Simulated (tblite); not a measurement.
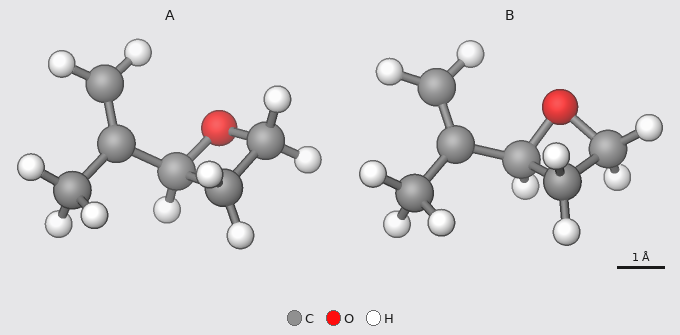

Two geometries of C₆H₁₀O, drawn at one scale. One is the start of a relaxation, the other its converged end. The picture is a ball-and-stick view, seen at a tilt.

Method: tblite 0.8.0, GFN2-xTB geometry optimisation, gas phase. 

> Which geometry has the lower energy?

Structure A is the relaxed one. Over 67 geometry steps the energy falls by 21.7 kcal/mol. The largest move after the best rigid fit is that of an H atom, 0.92 Å. Largest moves by element: H 0.92 Å, O 0.80 Å, C 0.31 Å. Some distances before and after: C–H 1.123 → 1.090 Å, C–O 1.400 → 1.427 Å, C–H 1.102 → 1.076 Å, C–C 1.518 → 1.541 Å. Bond angles that change, for instance: C–O–C 84.7° → 92.5°, C–C–C 76.8° → 84.6°, H–C–H 117.8° → 110.1°. Among other motions, torsion angles change about C–O by about 40°, C–O by about 35°, C–C by about 35°.

The GFN2-xTB geometry optimisation behind this (17 atoms in its input) needed 0.25 s (wall time) on one thread of Intel Xeon 6975P-C, with a peak memory of 0.18 GiB. The host was shared, so the time is rough.
